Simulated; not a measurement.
# CH3OSi: geometry relaxation

System: CH3OSi, multiplicity 2.
Method: PBE0/def2-SVP, UKS.

Figures and captions count atoms from 1; the log counts them from 0 in places.

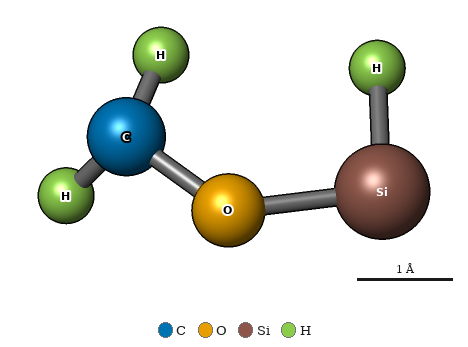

The structure as given in the input (ball-and-stick view, seen at a tilt).

The input:
```yaml
crystal:
  periodic: [false, false, false]
  atoms:
    - symbol: C
      position_ang: [-0.512400, 0.485500, -0.338500]
    - symbol: O
      position_ang: [-0.443200, -0.446500, 0.717600]
    - symbol: Si
      position_ang: [0.796900, -1.387300, 1.229900]
    - symbol: H
      position_ang: [-1.296400, 0.180800, -1.035500]
    - symbol: H
      position_ang: [0.443800, 0.547500, -0.868700]
    - symbol: H
      position_ang: [1.841700, -0.915600, 0.184100]
basis:
  gaussian:
    orbitals: def2-SVP
magnetization:
  spin_polarized: true
  initial_magnetization: 1
hamiltonian:
  xc: pbe0
relax: {}
```

Run on 1 thread of Intel Xeon (Granite Rapids), 32 GiB of memory available, shared host.

Launch command:
```bash
dft run in.yaml --threads 1 --pin off --max-ram 3480MiB --events-out events.jsonl --progress --plain --runs-dir runs
```

The program's output:
```
The last accepted step is kept in runs//last_step.txt (removed where the run ends without a failure and the disk answers)
Functional definition: PBE0
  name "PBE0"
  parameter a = 0.25
  parameter kappa = 0.804
  parameter beta = 0.06672455060314922
  exchange = (1 - a)*pbe_x(kappa = kappa, mu = beta*pi^2/3) + a*exact_x
  correlation = pbe_c(beta = beta)
641 factors; integrals over basis functions are off by at most 3.4e-4 eV
mean field evaluation 1: about -10986.6366 eV, gradient 3.7e1 eV
mean field evaluation 2: about -10943.9776 eV, gradient 9.4e1 eV
mean field evaluation 4: about -10995.6203 eV, gradient 6.2e0 eV
mean field evaluation 8: about -10995.8596 eV, gradient 3.1e-1 eV
mean field evaluation 16: about -10995.8605 eV, gradient 1.8e-3 eV
mean field -10995.86049047 eV, -404.0904197630 hartree, gradient 1.8e-5 eV, S^2 0.758107; 2 other end points of the search recorded, 0 dependent functions left out
the calculation of the forces begins
reference -10995.86051295 eV, -404.0904205888 hartree; 16, 15 occupied and 45, 46 virtual orbitals, 641 factors
relax step   1: F+E_penalty+E_count = -10995.86049047 eV  Δ(F+E_penalty+E_count) = +0.000e0 eV  max|allowed force component| = 2.675e0 eV/Å  Δτ_max = 0.0000 Å  (47 SCF iters, accepted)
these checks for a lower state are left out or cut short: starts, cluster_reference, orbital_swaps, neighbouring_geometries, increment
641 factors; integrals over basis functions are off by at most 3.4e-4 eV
mean field evaluation 32: about -10996.1222 eV, gradient 5.8e-3 eV
mean field -10996.12222517 eV, -404.1000383357 hartree, gradient 1.5e-5 eV, S^2 0.758619; 0 other end points of the search recorded, 0 dependent functions left out
the calculation of the forces begins
reference -10996.12224802 eV, -404.1000391752 hartree; 16, 15 occupied and 45, 46 virtual orbitals, 641 factors
relax step   2: F+E_penalty+E_count = -10996.12222517 eV  Δ(F+E_penalty+E_count) = -2.617e-1 eV  max|allowed force component| = 1.584e0 eV/Å  Δτ_max = 0.1651 Å  (38 SCF iters, accepted)
these checks for a lower state are left out or cut short: starts, cluster_reference, orbital_swaps, neighbouring_geometries, increment
641 factors; integrals over basis functions are off by at most 3.3e-4 eV
mean field -10996.25873446 eV, -404.1050549597 hartree, gradient 1.8e-5 eV, S^2 0.758877; 0 other end points of the search recorded, 0 dependent functions left out
the calculation of the forces begins
reference -10996.25875755 eV, -404.1050558081 hartree; 16, 15 occupied and 45, 46 virtual orbitals, 641 factors
relax step   3: F+E_penalty+E_count = -10996.25873446 eV  Δ(F+E_penalty+E_count) = -1.365e-1 eV  max|allowed force component| = 4.555e-1 eV/Å  Δτ_max = 0.2000 Å  (43 SCF iters, accepted)
these checks for a lower state are left out or cut short: starts, cluster_reference, orbital_swaps, neighbouring_geometries, increment
641 factors; integrals over basis functions are off by at most 3.7e-4 eV
mean field -10996.30209742 eV, -404.1066485188 hartree, gradient 2.1e-5 eV, S^2 0.759246; 0 other end points of the search recorded, 0 dependent functions left out
the calculation of the forces begins
reference -10996.30212033 eV, -404.1066493608 hartree; 16, 15 occupied and 45, 46 virtual orbitals, 641 factors
relax step   4: F+E_penalty+E_count = -10996.30209742 eV  Δ(F+E_penalty+E_count) = -4.336e-2 eV  max|allowed force component| = 2.055e-1 eV/Å  Δτ_max = 0.1709 Å  (38 SCF iters, accepted)
these checks for a lower state are left out or cut short: starts, cluster_reference, orbital_swaps, neighbouring_geometries, increment
641 factors; integrals over basis functions are off by at most 3.8e-4 eV
mean field -10996.30168700 eV, -404.1066334361 hartree, gradient 2.4e-5 eV, S^2 0.759507; 0 other end points of the search recorded, 0 dependent functions left out
the calculation of the forces begins
reference -10996.30170984 eV, -404.1066342754 hartree; 16, 15 occupied and 45, 46 virtual orbitals, 641 factors
relax step   5: F+E_penalty+E_count = -10996.30168700 eV  Δ(F+E_penalty+E_count) = +4.104e-4 eV  max|allowed force component| = 3.052e-1 eV/Å  Δτ_max = 0.0337 Å  (38 SCF iters, rejected (line search))
these checks for a lower state are left out or cut short: starts, cluster_reference, orbital_swaps, neighbouring_geometries, increment
641 factors; integrals over basis functions are off by at most 3.8e-4 eV
mean field -10996.30459642 eV, -404.1067403555 hartree, gradient 2.2e-5 eV, S^2 0.759260; 0 other end points of the search recorded, 0 dependent functions left out
the calculation of the forces begins
reference -10996.30461932 eV, -404.1067411972 hartree; 16, 15 occupied and 45, 46 virtual orbitals, 641 factors
relax step   6: F+E_penalty+E_count = -10996.30459642 eV  Δ(F+E_penalty+E_count) = -2.499e-3 eV  max|allowed force component| = 1.959e-2 eV/Å  Δτ_max = 0.0164 Å  (38 SCF iters, accepted)
these checks for a lower state are left out or cut short: starts, cluster_reference, orbital_swaps, neighbouring_geometries, increment
641 factors; integrals over basis functions are off by at most 3.9e-4 eV
mean field evaluation 64: about -10996.2903 eV, gradient 5.7e-1 eV
mean field -10996.30502774 eV, -404.1067562062 hartree, gradient 2.1e-5 eV, S^2 0.759242; 0 other end points of the search recorded, 0 dependent functions left out
the calculation of the forces begins
reference -10996.30505065 eV, -404.1067570482 hartree; 16, 15 occupied and 45, 46 virtual orbitals, 641 factors
relax step   7: F+E_penalty+E_count = -10996.30502774 eV  Δ(F+E_penalty+E_count) = -4.313e-4 eV  max|allowed force component| = 5.321e-3 eV/Å  Δτ_max = 0.0233 Å  (37 SCF iters, accepted)
```

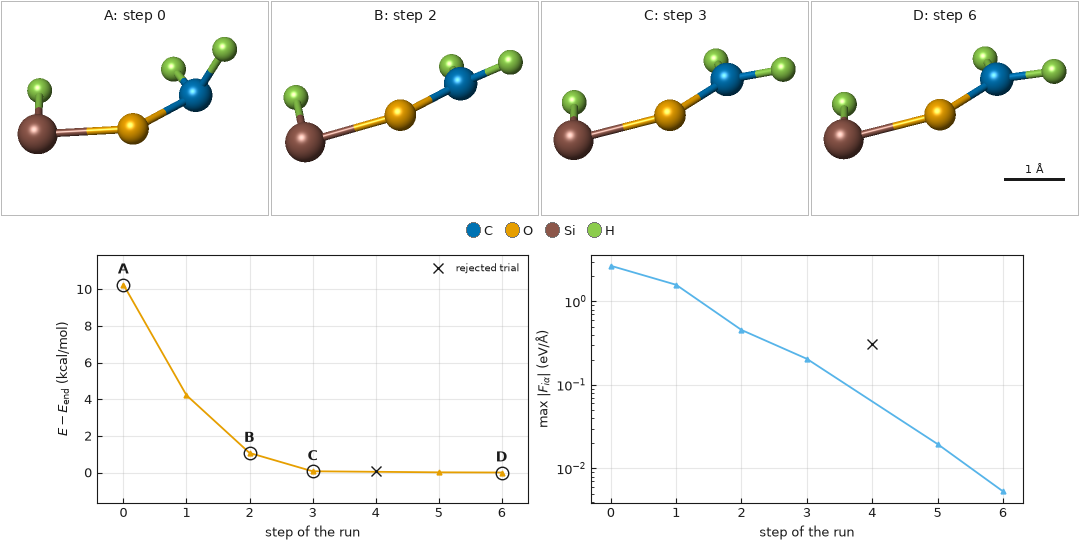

Frames of the relaxation (ball-and-stick view, seen at an oblique angle) above the curves, on which the letters mark them (the first geometry is step 0 here and step 1 in the log).

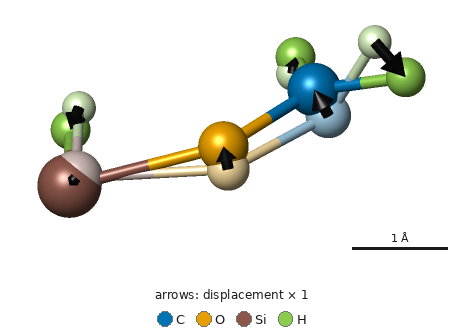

Start (faint) and end (solid) with the displacements as black arrows, at true length (ball-and-stick view, seen at an oblique angle). The two geometries are laid on each other by the best rigid fit. After 6 geometry steps the energy has fallen by 10.3 kcal/mol. Largest force component: 2.7 eV/Å at the start, 0.0053 eV/Å at the end. The line search rejected the trial step at point 4 (counted from 0) and went back. The atom that moves furthest after the best rigid fit is H4 (0.49 Å). Largest moves by element: H 0.49 Å, C 0.32 Å, O 0.25 Å, Si 0.11 Å. Distances before and after: C1–O2 1.410 → 1.316 Å, O2–Si3 1.639 → 1.707 Å. Among the angles that change: H4–C1–H5 109.5° → 123.2°, O2–C1–H5 110.9° → 119.6°, O2–C1–H4 109.2° → 117.3°. (Atoms are counted from 1 in the order of the input.)

```
641 factors; integrals over basis functions are off by at most 3.9e-4 eV
mean field -10996.30502774 eV, -404.1067562062 hartree, gradient 2.1e-5 eV, S^2 0.759242; 3 other end points of the search recorded, 0 dependent functions left out
the calculation of the forces begins
reference -10996.30505065 eV, -404.1067570482 hartree; 16, 15 occupied and 45, 46 virtual orbitals, 641 factors
Total energy: -10996.30505065 eV, -404.1067570482 hartree
Atom 0 at    -0.491379     0.218163    -0.514139 Å, force     0.000034    -0.005321     0.004319 eV/Å
Atom 1 at    -0.430979    -0.602758     0.512914 Å, force    -0.000602     0.002027    -0.000542 eV/Å
Atom 2 at     0.840141    -1.405166     1.321511 Å, force     0.003218    -0.001351    -0.001203 eV/Å
Atom 3 at    -1.479574     0.575654    -0.812150 Å, force     0.001906     0.002547    -0.001800 eV/Å
Atom 4 at     0.432113     0.509660    -1.028568 Å, force    -0.001560     0.001510    -0.002952 eV/Å
Atom 5 at     1.960078    -0.831154     0.409332 Å, force    -0.002996     0.000588     0.002178 eV/Å
Dipole moment:    -0.016737     0.206978    -0.259146 e Å
```

Trajectory as extended XYZ (Å, eV, eV/Å), 7 frames, from step=1 to step=7:
```
6
Properties=species:S:1:pos:R:3:forces:R:3 step=1 energy=-10995.86049
C    -0.5124    0.4855   -0.3385    0.4331  -2.6752   0.5955
O    -0.4432   -0.4465    0.7176   -1.0674   2.1051  -1.3968
Si    0.7969   -1.3873    1.2299    0.8774  -0.7274   0.5404
H    -1.2964    0.1808   -1.0355   -0.7266   0.5509   0.1305
H     0.4438    0.5475   -0.8687    0.4353   0.7056   0.1903
H     1.8417   -0.9156    0.1841    0.0482   0.0410  -0.0598
6
Properties=species:S:1:pos:R:3:forces:R:3 step=2 energy=-10996.12222
C    -0.4873    0.3815   -0.3917   -0.4410  -1.2444   0.0643
O    -0.4308   -0.4829    0.6871   -0.6767   1.4169  -1.5838
Si    0.8206   -1.3927    1.2812    0.6458  -0.4012   0.3682
H    -1.4229    0.2854   -1.0178    0.7999   0.2524   0.7859
H     0.4739    0.5978   -0.9081   -0.3396  -0.0074   0.3481
H     1.8769   -0.9247    0.2382    0.0117  -0.0163   0.0173
6
Properties=species:S:1:pos:R:3:forces:R:3 step=3 energy=-10996.25873
C    -0.5161    0.3042   -0.4711    0.4555  -0.2813  -0.0187
O    -0.4018   -0.5637    0.5144   -0.1525   0.1288   0.1414
Si    0.8464   -1.3403    1.3607    0.1049  -0.2060   0.0267
H    -1.4954    0.4317   -0.9142   -0.3844   0.0923  -0.0590
H     0.3953    0.6505   -0.9642    0.1087   0.1186  -0.1032
H     2.0019   -1.0182    0.3632   -0.1321   0.1476   0.0127
6
Properties=species:S:1:pos:R:3:forces:R:3 step=4 energy=-10996.30210
C    -0.4904    0.2271   -0.5119    0.0476  -0.1648   0.2055
O    -0.4203   -0.5896    0.5212   -0.1462   0.0556  -0.0570
Si    0.8407   -1.3997    1.3354    0.0474   0.0763  -0.1214
H    -1.4823    0.5454   -0.8344   -0.0538   0.0249  -0.0046
H     0.4330    0.5382   -1.0070    0.0886   0.0429  -0.0928
H     1.9498   -0.8570    0.3856    0.0164  -0.0350   0.0702
6
Properties=species:S:1:pos:R:3:forces:R:3 step=5 energy=-10996.30169 accepted=F
C    -0.4895    0.2170   -0.5084   -0.0873   0.0812  -0.0914
O    -0.4492   -0.5984    0.5194    0.3052  -0.1685   0.1592
Si    0.8463   -1.3981    1.3174   -0.1887   0.0152   0.0101
H    -1.4749    0.5685   -0.8224    0.0123   0.0334  -0.0350
H     0.4424    0.5060   -1.0098   -0.0232   0.0016  -0.0074
H     1.9553   -0.8306    0.3927   -0.0182   0.0370  -0.0355
6
Properties=species:S:1:pos:R:3:forces:R:3 step=6 energy=-10996.30460
C    -0.4910    0.2228   -0.5110   -0.0053  -0.0110   0.0158
O    -0.4296   -0.5938    0.5194   -0.0038  -0.0114   0.0026
Si    0.8410   -1.4003    1.3259    0.0006   0.0096  -0.0153
H    -1.4820    0.5575   -0.8265    0.0134   0.0083   0.0040
H     0.4343    0.5256   -1.0150    0.0001   0.0019  -0.0196
H     1.9577   -0.8473    0.3961   -0.0050   0.0026   0.0125
6
Properties=species:S:1:pos:R:3:forces:R:3 step=7 energy=-10996.30503
C    -0.4914    0.2182   -0.5141    0.0000  -0.0053   0.0043
O    -0.4310   -0.6028    0.5129   -0.0006   0.0020  -0.0005
Si    0.8401   -1.4052    1.3215    0.0032  -0.0014  -0.0012
H    -1.4796    0.5757   -0.8122    0.0019   0.0025  -0.0018
H     0.4321    0.5097   -1.0286   -0.0016   0.0015  -0.0030
H     1.9601   -0.8312    0.4093   -0.0030   0.0006   0.0022
```

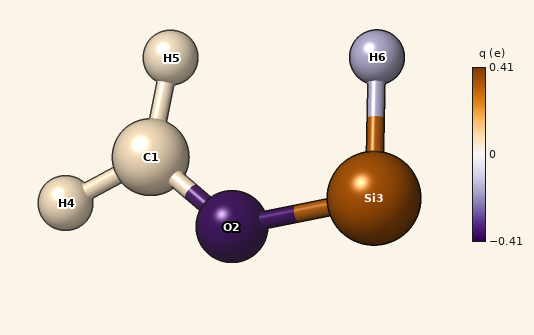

Mulliken charges, as the colour of each atom (ball-and-stick view, seen at an oblique angle; atoms are numbered from 1 in the order of the input). By element: C +0.07, O −0.39, Si +0.34 and H −0.16 to +0.07 e.

Key numbers:

| quantity | value |
| --- | --- |
| outcome | converged |
| total energy | −404.106757 hartree |
| basis functions | 61 |
| largest force | 0.007 eV/Å |
| ⟨S²⟩ | 0.759 |
| SCF solution under orbital rotations | stable |
| dipole moment | 1.60 D |
| wall time | 11 s |
| peak memory | 0.16 GiB |
